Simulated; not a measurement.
# CH6NSn: geometry relaxation (part 1 of 2)

CH6NSn, multiplicity 2, computed with r2SCAN/def2-SVP, UKS, core potentials def2-SVP.

Figures and captions count atoms from 1; the log counts them from 0 in places.

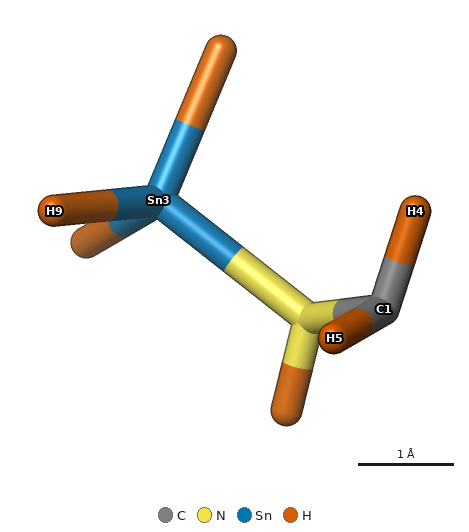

Figure 1. The structure as given in the input (stick view, seen at a tilt; atoms are numbered from 1 in the order of the input). Sticks mark near contacts. Bond lengths as drawn: C–H 1.09 to 1.10 Å, C–N 1.45 Å, H–N 1.01 Å, H–Sn 1.70 to 1.72 Å and N–Sn 2.03 Å.

## Key numbers

```json
{"quantity": "outcome", "value": "converged"}
{"quantity": "total energy", "value": "−310.619684 hartree"}
{"quantity": "basis functions", "value": "84"}
{"quantity": "largest force", "value": "0.012 eV/Å"}
{"quantity": "⟨S²⟩", "value": "0.755"}
{"quantity": "SCF solution under orbital rotations", "value": "stable"}
{"quantity": "dipole moment", "value": "1.09 D"}
{"quantity": "hardware", "value": "1 thread of Arm Neoverse V1, 24 GiB of memory available, shared host"}
{"quantity": "wall time", "value": "2.4 min"}
{"quantity": "peak memory", "value": "0.19 GiB"}
```

## Input
```yaml
crystal:
  periodic: [false, false, false]
  atoms:
    - {symbol: C, position_ang: [-0.898400, 0.758000, -0.879200]}
    - {symbol: N, position_ang: [-0.343000, -0.532900, -0.516500]}
    - {symbol: Sn, position_ang: [0.897300, -0.629400, 1.085100]}
    - {symbol: H, position_ang: [-1.396800, 1.201100, -0.011700]}
    - {symbol: H, position_ang: [-0.168200, 1.494600, -1.247500]}
    - {symbol: H, position_ang: [0.037300, -1.004000, -1.326200]}
    - {symbol: H, position_ang: [1.451700, -2.239000, 1.169900]}
    - {symbol: H, position_ang: [-0.052600, -0.195500, 2.433700]}
    - {symbol: H, position_ang: [2.220200, 0.458400, 0.948000]}
basis:
  gaussian: {orbitals: def2-SVP}
total_charge: 0
magnetization: {spin_polarized: true, initial_magnetization: 1}
hamiltonian: {xc: {name: r2SCAN}}
relax: {}
```

Launched with:
```bash
dft run in.yaml --threads 1 --pin off --max-ram 3480MiB --events-out events.jsonl --progress --plain --runs-dir runs
```

## Output
```
The last accepted step is kept in runs//last_step.txt (removed where the run ends without a failure and the disk answers)
Functional definition: r2SCAN
  name "r2SCAN"
  parameter k0 = 0.174
  parameter k1 = 0.065
  parameter a1 = 4.9479
  exchange = r2scan_x(k0 = k0, k1 = k1, a1 = a1)
  correlation = r2scan_c
969 factors; their error is unknown
mean field evaluation 1: about -8446.0693 eV, gradient 3.5e1 eV
mean field evaluation 2: about -8423.8033 eV, gradient 7.2e1 eV
mean field evaluation 4: about -8451.7527 eV, gradient 6.0e0 eV
mean field evaluation 8: about -8451.9343 eV, gradient 7.6e-2 eV
mean field evaluation 16: about -8451.9025 eV, gradient 5.2e-4 eV
mean field -8451.90246707 eV, -310.6016867596 hartree, gradient 2.7e-5 eV, S^2 0.754540; 0 other end points of the search recorded, 0 dependent functions left out
the calculation of the forces begins
reference -8451.90248050 eV, -310.6016872529 hartree; 21, 20 occupied and 63, 64 virtual orbitals, 969 factors
relax step   1: F+E_penalty+E_count = -8451.90246707 eV  Δ(F+E_penalty+E_count) = +0.000e0 eV  max|allowed force component| = 1.732e0 eV/Å  Δτ_max = 0.0000 Å  (31 SCF iters, accepted)
these checks for a lower state are left out or cut short: starts, cluster_reference, orbital_swaps, neighbouring_geometries, increment
969 factors; their error is unknown
mean field -8452.17672151 eV, -310.6117654243 hartree, gradient 2.6e-5 eV, S^2 0.755389; 0 other end points of the search recorded, 0 dependent functions left out
[... from here on the field's lines of each further geometry are left out, up to the last ...]
relax step   2: F+E_penalty+E_count = -8452.17672151 eV  Δ(F+E_penalty+E_count) = -2.743e-1 eV  max|allowed force component| = 1.282e0 eV/Å  Δτ_max = 0.1944 Å  (34 SCF iters, accepted)
relax step   3: F+E_penalty+E_count = -8452.28182023 eV  Δ(F+E_penalty+E_count) = -1.051e-1 eV  max|allowed force component| = 7.692e-1 eV/Å  Δτ_max = 0.1944 Å  (33 SCF iters, accepted)
relax step   4: F+E_penalty+E_count = -8452.35093852 eV  Δ(F+E_penalty+E_count) = -6.912e-2 eV  max|allowed force component| = 1.863e-1 eV/Å  Δτ_max = 0.2000 Å  (33 SCF iters, accepted)
relax step   5: F+E_penalty+E_count = -8452.37776896 eV  Δ(F+E_penalty+E_count) = -2.683e-2 eV  max|allowed force component| = 1.249e-1 eV/Å  Δτ_max = 0.2000 Å  (34 SCF iters, accepted)
relax step   6: F+E_penalty+E_count = -8452.38405107 eV  Δ(F+E_penalty+E_count) = -6.282e-3 eV  max|allowed force component| = 8.969e-2 eV/Å  Δτ_max = 0.1390 Å  (35 SCF iters, accepted)
relax step   7: F+E_penalty+E_count = -8452.38547240 eV  Δ(F+E_penalty+E_count) = -1.421e-3 eV  max|allowed force component| = 6.944e-2 eV/Å  Δτ_max = 0.0531 Å  (32 SCF iters, accepted)
relax step   8: F+E_penalty+E_count = -8452.38659119 eV  Δ(F+E_penalty+E_count) = -1.119e-3 eV  max|allowed force component| = 4.550e-2 eV/Å  Δτ_max = 0.0277 Å  (34 SCF iters, accepted)
relax step   9: F+E_penalty+E_count = -8452.38733704 eV  Δ(F+E_penalty+E_count) = -7.458e-4 eV  max|allowed force component| = 5.489e-2 eV/Å  Δτ_max = 0.0193 Å  (34 SCF iters, accepted)
relax step  10: F+E_penalty+E_count = -8452.38870692 eV  Δ(F+E_penalty+E_count) = -1.370e-3 eV  max|allowed force component| = 5.566e-2 eV/Å  Δτ_max = 0.0437 Å  (34 SCF iters, accepted)
relax step  11: F+E_penalty+E_count = -8452.38374376 eV  Δ(F+E_penalty+E_count) = +4.963e-3 eV  max|allowed force component| = 6.497e-1 eV/Å  Δτ_max = 0.0917 Å  (34 SCF iters, rejected (line search))
relax step  12: F+E_penalty+E_count = -8452.39074399 eV  Δ(F+E_penalty+E_count) = -2.037e-3 eV  max|allowed force component| = 5.276e-2 eV/Å  Δτ_max = 0.0458 Å  (35 SCF iters, accepted)
relax step  13: F+E_penalty+E_count = -8452.38857836 eV  Δ(F+E_penalty+E_count) = +2.166e-3 eV  max|allowed force component| = 4.078e-1 eV/Å  Δτ_max = 0.0994 Å  (34 SCF iters, rejected (line search))
relax step  14: F+E_penalty+E_count = -8452.39195993 eV  Δ(F+E_penalty+E_count) = -1.216e-3 eV  max|allowed force component| = 1.920e-2 eV/Å  Δτ_max = 0.0497 Å  (34 SCF iters, accepted)
relax step  15: F+E_penalty+E_count = -8452.39210017 eV  Δ(F+E_penalty+E_count) = -1.402e-4 eV  max|allowed force component| = 5.165e-2 eV/Å  Δτ_max = 0.0388 Å  (34 SCF iters, accepted)
relax step  16: F+E_penalty+E_count = -8452.39217849 eV  Δ(F+E_penalty+E_count) = -7.832e-5 eV  max|allowed force component| = 1.354e-2 eV/Å  Δτ_max = 0.0085 Å  (35 SCF iters, accepted)
relax step  17: F+E_penalty+E_count = -8452.39215998 eV  Δ(F+E_penalty+E_count) = +1.851e-5 eV  max|allowed force component| = 1.296e-2 eV/Å  Δτ_max = 0.0170 Å  (33 SCF iters, rejected (line search))
the calculation of the forces begins
reference -8452.39220450 eV, -310.6196842783 hartree; 21, 20 occupied and 63, 64 virtual orbitals, 969 factors
relax step  18: F+E_penalty+E_count = -8452.39219069 eV  Δ(F+E_penalty+E_count) = -1.220e-5 eV  max|allowed force component| = 8.500e-3 eV/Å  Δτ_max = 0.0081 Å  (27 SCF iters, accepted)
```

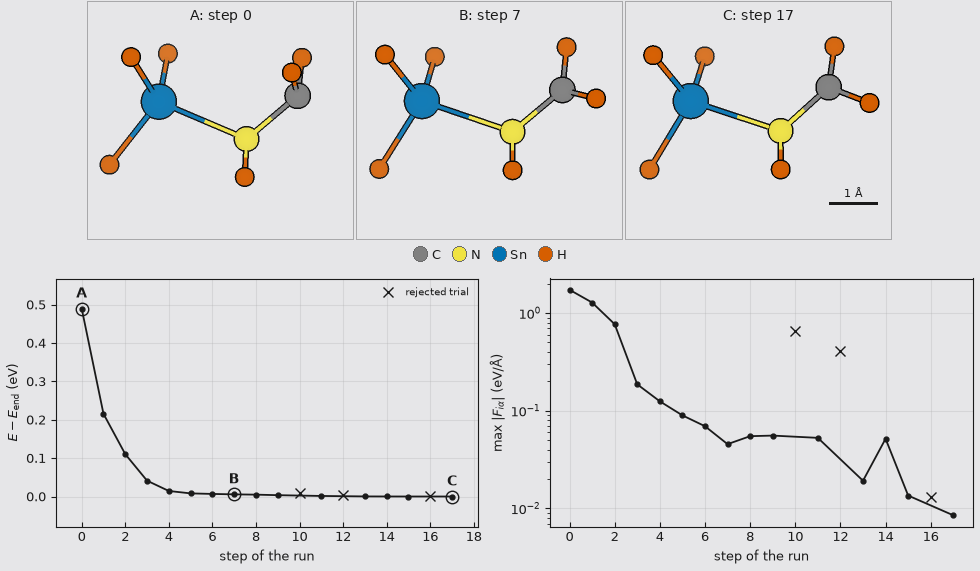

Figure 2. Frames of the relaxation (ball-and-stick view, seen at a tilt) above the curves, on which the letters mark them (the first geometry is step 0 here and step 1 in the log).

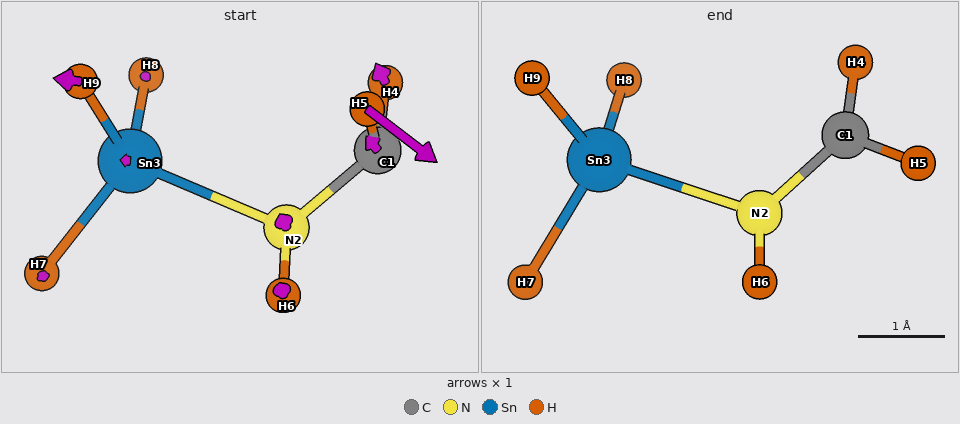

Figure 3. Before (left) and after (right) the relaxation, at one scale (ball-and-stick view, seen at a tilt). The pink arrows give the displacements, at true length. The energy falls by 0.490 eV in 17 geometry steps. Largest force component: 1.7 eV/Å at the start, 0.0085 eV/Å at the end. The line search rejected the trial steps at points 10, 12, 16 (counted from 0) and went back. The atom that moves furthest after the best rigid fit is H5 (1.09 Å). Largest moves by element: H 1.09 Å, N 0.27 Å, C 0.25 Å, Sn 0.13 Å. Among the contacts that change: C1–N2 1.451 → 1.389 Å, N2–Sn3 2.028 → 2.069 Å, C1–H5 1.101 → 1.093 Å, N2–H6 1.011 → 1.018 Å. Among the angles that change: H4–C1–H5 107.2° → 119.1°, N2–C1–H4 109.7° → 117.9°, N2–C1–H5 115.2° → 118.7°. (Atoms are counted from 1 in the order of the input.)

```
969 factors; their error is unknown
mean field -8452.39219069 eV, -310.6196837707 hartree, gradient 1.4e-5 eV, S^2 0.755173; 1 other end points of the search recorded, 0 dependent functions left out
the calculation of the forces begins
reference -8452.39220450 eV, -310.6196842783 hartree; 21, 20 occupied and 63, 64 virtual orbitals, 969 factors
Total energy: -8452.39220450 eV, -310.6196842783 hartree
Atom 0 at    -0.710134     0.901696    -0.780693 Å, force     0.001469    -0.000854     0.005732 eV/Å
Atom 1 at    -0.142389    -0.340401    -0.525686 Å, force    -0.001954    -0.003853    -0.007397 eV/Å
Atom 2 at     0.965028    -0.682298     1.187982 Å, force     0.000689     0.008500     0.007845 eV/Å
Atom 3 at    -1.191802     1.424532     0.050736 Å, force     0.000673    -0.000184     0.000801 eV/Å
Atom 4 at    -1.009670     1.140732    -1.804089 Å, force    -0.001035     0.001015    -0.003101 eV/Å
Atom 5 at     0.214721    -0.799488    -1.361385 Å, force    -0.000226    -0.000811     0.000392 eV/Å
Atom 6 at     1.363186    -2.345897     1.144478 Å, force    -0.000303     0.002872    -0.001654 eV/Å
Atom 7 at    -0.107381    -0.302510     2.464504 Å, force    -0.004007    -0.003397    -0.000133 eV/Å
Atom 8 at     2.365941     0.314935     1.279754 Å, force     0.004694    -0.003287    -0.002486 eV/Å
Dipole moment:     0.170357    -0.147705    -0.015379 e Å
```

## Trajectory as extended XYZ (Å, eV, eV/Å), 18 frames, from step=1 to step=18
```
9
Properties=species:S:1:pos:R:3:forces:R:3 step=1 energy=-8451.90247
C    -0.8984    0.7580   -0.8792    1.6483  -1.0914   1.7316
N    -0.3430   -0.5329   -0.5165   -1.4533   1.2183  -1.0323
Sn    0.8973   -0.6294    1.0851    0.2873  -0.0769   0.6721
H    -1.3968    1.2011   -0.0117   -0.6360   0.0356   0.0334
H    -0.1682    1.4946   -1.2475   -0.2091   0.0781  -1.0345
H     0.0373   -1.0040   -1.3262    0.3380  -0.1266  -0.3617
H     1.4517   -2.2390    1.1699    0.0270  -0.1121  -0.0062
H    -0.0526   -0.1955    2.4337   -0.0478   0.0142   0.0480
H     2.2202    0.4584    0.9480    0.0458   0.0607  -0.0505
9
Properties=species:S:1:pos:R:3:forces:R:3 step=2 energy=-8452.17672
C    -0.8477    0.7657   -0.7882    1.2820  -0.0766  -0.1700
N    -0.3367   -0.5404   -0.5221   -0.7177   1.1679  -0.4477
Sn    0.8978   -0.6589    1.1270    0.2407  -0.0309   0.1533
H    -1.4108    1.2346    0.0349    0.0392  -0.1330  -0.1120
H    -0.2381    1.4931   -1.4289   -0.8662  -0.8578   0.4240
H     0.0839   -0.9545   -1.3555    0.0740   0.0803   0.0349
H     1.4562   -2.2755    1.1806    0.0129  -0.0454   0.0811
H    -0.0691   -0.2041    2.4604   -0.0111  -0.0432  -0.0089
H     2.2121    0.4513    0.9474   -0.0538  -0.0613   0.0453
9
Properties=species:S:1:pos:R:3:forces:R:3 step=3 energy=-8452.28182
C    -0.8313    0.7812   -0.7705    0.5868   0.6116  -0.6390
N    -0.3231   -0.4926   -0.5289   -0.1034   0.2596  -0.2205
Sn    0.9149   -0.6814    1.1396    0.0796  -0.0810   0.0645
H    -1.3684    1.2678    0.0564    0.0829  -0.0369  -0.1096
H    -0.3704    1.4564   -1.5665   -0.6465  -0.7692   0.7606
H     0.1073   -0.8888   -1.3668    0.0049   0.0189   0.0882
H     1.4637   -2.3043    1.2381   -0.0198  -0.0040   0.0062
H    -0.0714   -0.2499    2.4657   -0.0244  -0.0067   0.0001
H     2.2261    0.4230    0.9886    0.0400   0.0077   0.0496
```
